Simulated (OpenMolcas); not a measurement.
# SnH3OF (SMILES [OH][SnH2][F]), step by step, part 2 of 3

OpenMolcas 26.06. The steps go on from the part before.

## 5. An energy scan at SC-NEVPT2(2,2)/ANO-RCC-VDZP (DKH2, RICD fitting, pt2 variant SC-NEVPT2) (run 4)

Contents of step4.input:

```
* FH3OSn NEVPT2
>>> COPY $CurrDir/step2.RasOrb $Project.RasOrb
>>> ForEach K in (1, 2, 3, 4, 5, 6, 7, 8, 9)
&GATEWAY
COORD=$CurrDir/point$K.xyz
BASIS=ANO-RCC-VDZP
GROUP=NoSym
RICD
&SEWARD
&RASSCF
FILEORB=$Project.RasOrb
SPIN=1
NACTEL=2 0 0
INACTIVE=34
RAS2=2
ORBLISTING=Nothing
ORBAPPEAR=Compact
&CASPT2
SC-NEVPT2
FROZEN=20
>>> EndDo
```

Command:

```sh
$ export MOLCAS_MEM=1860
$ pymolcas step4.input > step4.log
```

The program printed:

```text
--- Start Module: gateway ---

                                              &GATEWAY

                       available to each process: 1.9 GB of memory, 1 thread

++    Symmetry information:
      ---------------------

                    Character Table for C1

                             E
                    a        1  x, y, xy, Rz, z, xz, Ry, yz, Rx, I
--

++    Basis set information:
      ----------------------

      Basis set label: O.ANO-RCC...3S2P1D.

      Electronic valence basis set:
      ------------------
      Associated Effective Charge   8.000000 au
      Associated Actual Charge      8.000000 au
      Nuclear Model: Point charge

      Shell  nPrim  nBasis  Cartesian Spherical Contaminant
         s      14       3        X
         p       9       2        X
         d       4       1                 X

      Basis set label: SN.ANO-RCC...6S5P3D1F.

      Electronic valence basis set:
      ------------------
      Associated Effective Charge  50.000000 au
      Associated Actual Charge     50.000000 au
      Nuclear Model: Point charge

      Shell  nPrim  nBasis  Cartesian Spherical Contaminant
         s      22       6        X
         p      19       5        X
         d      13       3                 X
         f       5       1                 X

      Basis set label: F.ANO-RCC...3S2P1D.

      Electronic valence basis set:
      ------------------
      Associated Effective Charge   9.000000 au
      Associated Actual Charge      9.000000 au
      Nuclear Model: Point charge

      Shell  nPrim  nBasis  Cartesian Spherical Contaminant
         s      14       3        X
         p       9       2        X
         d       4       1                 X

      Basis set label: H.ANO-RCC...2S1P.

      Electronic valence basis set:
      ------------------
      Associated Effective Charge   1.000000 au
      Associated Actual Charge      1.000000 au
      Nuclear Model: Point charge

      Shell  nPrim  nBasis  Cartesian Spherical Contaminant
         s       8       2        X
         p       4       1        X
--

++    Molecular structure info:
      -------------------------

                    ************************************************
                    **** Cartesian Coordinates / bohr, angstrom ****
                    ************************************************

     Center  Label                x              y              z                     x              y              z
        1      O1              -2.523193      -0.429236      -1.004044             -1.335216      -0.227142      -0.531317
        2      SN2              0.720900       0.683624       0.335205              0.381484       0.361758       0.177383
        3      F3               2.812449      -2.285136       0.369976              1.488284      -1.209242       0.195783
        4      H4              -2.436643      -1.095743      -2.689112             -1.289416      -0.579842      -1.423017
        5      H5               2.071329       2.488958      -1.477955              1.096100       1.317100      -0.782100
        6      H6               0.182706       1.516615       3.374263              0.096684       0.802558       1.785583

                    ***************************************
                    *    InterNuclear Distances / bohr    *
                    ***************************************

               1 O1            2 SN2           3 F3            4 H4            5 H5            6 H6
    1 O1       0.000000
    2 SN2      3.681872        0.000000
    3 F3       5.813894        3.631710        0.000000
    4 H4       1.814161        4.720458        6.190771        0.000000
    5 H5       5.463522        2.893171        5.172629        5.885473        0.000000
    6 H6       5.502526        3.196779        5.513129        7.102811        5.296826        0.000000

                    *******************************************
                    *    InterNuclear Distances / angstrom    *
                    *******************************************

               1 O1            2 SN2           3 F3            4 H4            5 H5            6 H6
    1 O1       0.000000
    2 SN2      1.948363        0.000000
    3 F3       3.076580        1.921818        0.000000
    4 H4       0.960012        2.497959        3.276015        0.000000
    5 H5       2.891172        1.531000        2.737237        3.114458        0.000000
    6 H6       2.911811        1.691663        2.917422        3.758646        2.802959        0.000000
--

            Nuclear Potential Energy            301.10162665 au

--- Stop Module: gateway /rc=_RC_ALL_IS_WELL_ ---
--- Module gateway spent 8 seconds ---

--- Start Module: seward ---

                                              &SEWARD

                       available to each process: 1.9 GB of memory, 1 thread

[... 123 lines left out ...]
                                         RASSCF iterations: Energy and convergence statistics
[... 23 lines left out ...]
      conf/sym  11     Coeff  Weight
[... 24 lines left out ...]
      Final state energy(ies):
[... 104 lines left out ...]
      Spin density orbitals for root   1 are written to the SPDORB.1 file
[... 93 lines left out ...]
      Reference energy:       -6348.7342581497
[... 16 lines left out ...]
      Total energy:           -6349.5391749190
[... 281 lines left out ...]
      Convergence after  9 iterations
[... 16 lines left out ...]
      Natural orbitals and occupation numbers for root  1
[... 23 lines left out ...]
::    RASSCF root number  1 Total energy:  -6348.74550660
[... 113 lines left out ...]
 ###    WARNING: User changed nr of frozen orbitals.                         ###
[... 84 lines left out ...]
      Total energy:           -6349.5487673110
[... 15 lines left out ...]
      Reference weight:           0.83703
[... 287 lines left out ...]
      Note: transformation to natural orbitals
[... 12 lines left out ...]
      *                                                    Final results                                                     *
[... 20 lines left out ...]
      Von Neumann Entropy (Root   1) =  0.13934
[... 158 lines left out ...]
      Imaginary shift                            0.00
[... 40 lines left out ...]
      Reference weight:           0.83659
[... 27 lines left out ...]
::    SC-NEVPT2 Root  1     Total energy:  -6349.54228714
[... 276 lines left out ...]
      printout of CI-coefficients larger than  0.05 for root  1
[... 12 lines left out ...]
++    Final optimization conditions:
[... 46 lines left out ...]
      Dipole Moment (debye):
[... 147 lines left out ...]
 Compute H0 matrices for state    1
[... 29 lines left out ...]
  FINAL SC-NEVPT2 RESULT:
[... 206 lines left out ...]
      Nuclear repulsion energy =  293.79494248
[... 91 lines left out ...]
      energy=   -6348.687718
[... 15 lines left out ...]
      RASSCF energy for state  1                  -6348.68771821
[... 113 lines left out ...]
      Natural orbitals for root   1 are written to the RASORB.1 file
[... 92 lines left out ...]
  FINAL PC-NEVPT2 RESULT:
[... 15 lines left out ...]
      Reference energy:       -6348.6877182141
[... 273 lines left out ...]
                                         RASSCF iterations: Energy and convergence statistics
[... 23 lines left out ...]
      conf/sym  11     Coeff  Weight
[... 24 lines left out ...]
      Final state energy(ies):
[... 104 lines left out ...]
      Spin density orbitals for root   1 are written to the SPDORB.1 file
[... 93 lines left out ...]
      Reference energy:       -6348.6574664420
[... 16 lines left out ...]
      Total energy:           -6349.4578233684
[... 281 lines left out ...]
      Convergence after 10 iterations
[... 16 lines left out ...]
      Natural orbitals and occupation numbers for root  1
[... 23 lines left out ...]
::    RASSCF root number  1 Total energy:  -6348.63919136
[... 113 lines left out ...]
 ###    WARNING: User changed nr of frozen orbitals.                         ###
[... 84 lines left out ...]
      Total energy:           -6349.4397004700
[... 15 lines left out ...]
      Reference weight:           0.83364
[... 287 lines left out ...]
      Note: transformation to natural orbitals
[... 12 lines left out ...]
      *                                                    Final results                                                     *
[... 20 lines left out ...]
      Von Neumann Entropy (Root   1) =  0.97012
[... 158 lines left out ...]
      Imaginary shift                            0.00
[... 40 lines left out ...]
      Reference weight:           0.83350
[... 27 lines left out ...]
::    SC-NEVPT2 Root  1     Total energy:  -6349.43246322
[... 278 lines left out ...]
      printout of CI-coefficients larger than  0.05 for root  1
[... 12 lines left out ...]
++    Final optimization conditions:
[... 46 lines left out ...]
      Dipole Moment (debye):
[... 29 lines left out ...]
      Natural Bond Order analysis for root number:  1

++    Natural Bond Order analysis
      ---------------------------
      Based on LoProp computed density
      -------------------------------------------------------------------------------------
      Atom A       Atom B       Bond Order
      -------------------------------------------------------------------------------------
      NBO located      0.999 non-bonded electrons on atom O1
      NBO located      1.006 non-bonded electrons on atom SN2
      NBO located      0.992 non-bonded electrons on atom SN2
      NBO located      0.995 non-bonded electrons on atom SN2
      NBO located      0.996 non-bonded electrons on atom SN2
      NBO located      0.996 non-bonded electrons on atom SN2
      NBO located      0.997 non-bonded electrons on atom SN2
      NBO located      0.997 non-bonded electrons on atom SN2
      NBO located      0.998 non-bonded electrons on atom SN2
      NBO located      0.999 non-bonded electrons on atom SN2
      NBO located      1.000 non-bonded electrons on atom SN2
      NBO located      1.000 non-bonded electrons on atom SN2
      NBO located      1.000 non-bonded electrons on atom SN2
      NBO located      1.000 non-bonded electrons on atom SN2
      NBO located      1.000 non-bonded electrons on atom SN2
      NBO located      1.000 non-bonded electrons on atom SN2
      NBO located      1.000 non-bonded electrons on atom SN2
      NBO located      1.000 non-bonded electrons on atom SN2
      NBO located      1.000 non-bonded electrons on atom SN2
      NBO located      1.000 non-bonded electrons on atom SN2
      NBO located      1.000 non-bonded electrons on atom SN2
      NBO located      1.000 non-bonded electrons on atom SN2
      NBO located      1.000 non-bonded electrons on atom SN2
      NBO located      1.000 non-bonded electrons on atom SN2
      NBO located      1.014 non-bonded electrons on atom F3
      NBO located      1.000 non-bonded electrons on atom F3
      NBO located      0.996 non-bonded electrons on atom F3
      The remaining    8.835 electrons are to be considered as diffuse
--

--

      Average orbitals are written to the RASORB file
      Natural orbitals for root   1 are written to the RASORB.1 file
      Spin density orbitals for root   1 are written to the SPDORB.1 file

--- Stop Module: rasscf /rc=_RC_ALL_IS_WELL_ ---
--- Module rasscf spent 2 seconds ---

--- Start Module: caspt2 ---

                                              &CASPT2

                       available to each process: 1.9 GB of memory, 1 thread

 ###############################################################################
 ###    WARNING: User changed nr of frozen orbitals.                         ###
 ###############################################################################

++    Wave function specifications:
      -----------------------------

      Number of closed shell electrons          28
      Number of electrons in active shells       2
      Max number of holes in RAS1 space          0
      Max number of electrons in RAS3 space      0
      Number of inactive orbitals               14
      Number of active orbitals                  2
      Number of secondary orbitals              50
      Spin quantum number                      0.0
      State symmetry                             1
      Number of CSFs                             3
      Number of CASSCF root(s) available         1
      NEVPT2 state passed to geometry opt.       1
      A file JOBMIX will be created
      This is a CASSCF or RASSCF reference function
--

++    Orbital specifications:
      -----------------------

      Symmetry species                           1
                                                 a
      Frozen orbitals                           20
      Inactive orbitals                         14
      Active orbitals                            2
      Secondary orbitals                        50
      Deleted orbitals                           0
      Number of basis functions                 86
--

++    NEVPT2 specifications:
      ----------------------

      Type of calculation                        SS-NEVPT2
      Internal contraction for energies          partially and strongly contracted
                                                 (PC-NEVPT2 and SC-NEVPT2)
      Denominator threshold for SC-NEVPT2        1.00E-09
      Fock operator                              state-specific
      0th-order Hamiltonian                      DYALL
      IPEA shift                                 0.00
      Real shift                                 0.00
      Imaginary shift                            0.00
      The input orbitals will be transformed to quasi-canonical
--

--------------------------------------------------------------------------------
 Estimated memory requirements:
  POLY3 :                   250070
  RHS:                      535174
  SIGMA :                   517750
  PRPCTL:                        0
 Available workspace:    232487196

++ NEVPT2 computation for group   1

********************************************************************************
 Multi-State initialization phase begins for group   1
--------------------------------------------------------------------------------
********************************************************************************
 Compute H0 matrices for state    1
--------------------------------------------------------------------------------
--------------------------------------------------------------------------------
 H0 matrices have been computed.

********************************************************************************
  NEVPT2 EQUATION SOLUTION
--------------------------------------------------------------------------------

  Total nr of NEVPT2 parameters:
   Before reduction:      346518
   After  reduction:      339258

 Variance of |WF0>:       3.9871823400
-----------------------------------------------------------------------------------------------------------------------------

  FINAL PC-NEVPT2 RESULT:

      Reference energy:       -6348.6306725110
      E2 (Non-variational):      -0.7999876989
      E2 (Variational):          -0.7999876989
      Total energy:           -6349.4306602099
      Residual norm:              0.0000000000
      Reference weight:           0.83351

      Contributions to the PC-NEVPT2 correlation energy
      Active & Virtual Only:         -0.0000162077
      One Inactive Excited:          -0.0356406882
      Two Inactive Excited:          -0.7643308030

  FINAL SC-NEVPT2 RESULT:

      Reference energy:       -6348.6306725110
      E2 (Non-variational):      -0.7999862222
      E2 (Variational):          -0.7999862222
      Total energy:           -6349.4306587332
      Residual norm:              0.0000000000
      Reference weight:           0.83351

      Contributions to the SC-NEVPT2 correlation energy
      Active & Virtual only:         -0.0000162276
      One Inactive Excited:          -0.0356392039
      Two Inactive Excited:          -0.7643307907

   (Skip denominator check etc. with SC-NEVPT2 wavefunction)

   (Skipping property calculation,
    use PROP keyword to activate)
--

  Total SC-NEVPT2 energies:
::    SC-NEVPT2 Root  1     Total energy:  -6349.43065873

  A NEW JOBIPH FILE NAMED 'JOBMIX' IS PREPARED.
********************************************************************************
--- Stop Module: caspt2 /rc=_RC_ALL_IS_WELL_ ---

>>> END FOREACH

.##################.
.# Happy landing! #.
.##################.

    Timing: Wall=146.30 User=135.34 System=10.83
```

Run time: 2.4 min. Hardware: 1 thread of Intel Xeon Platinum 8375C at 2.90GHz (Ice Lake), shared host; peak memory 0.37 GiB.

The scan, from its lowest point:

```
H5–Sn2 (Å)  energy (kJ/mol)
     1.531             25.1
     1.701              0.0
     1.871             16.9
     2.126             74.4
     2.466            159.3
     2.891            238.7
     3.401            286.3
     4.082            305.3
     5.102            310.0
```

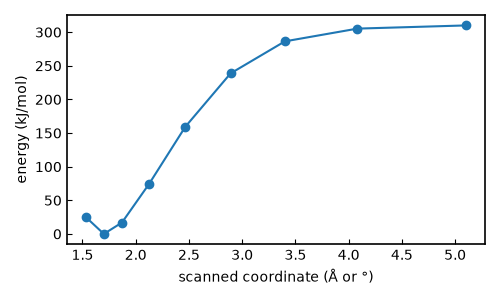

Energy along the scan.

(Continued in part 3 of 3.)
